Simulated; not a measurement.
# How the atoms of InS vibrate

A single layer of InS with a hexagonal cell, 5.2 Å from its lowest to its highest nuclei; a = 3.844 Å in the plane. Drawn is one of the zone-centre modes. The arrows give direction and relative size of each atom's displacement. Modes computed with PBEsol by linear response.

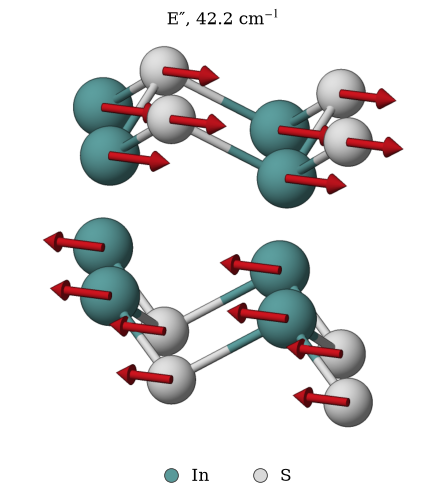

The E″ mode at 42.2 cm⁻¹ is twofold, so the motion can also point elsewhere; in it In has 81 % of the kinetic energy.

Cost of the run (DFPT phonons, PBEsol, InS, 4 atoms, k-mesh 9×9×1, cutoff 420 eV): 70 s of wall time on 4 threads of Arm Neoverse V1, shared host.
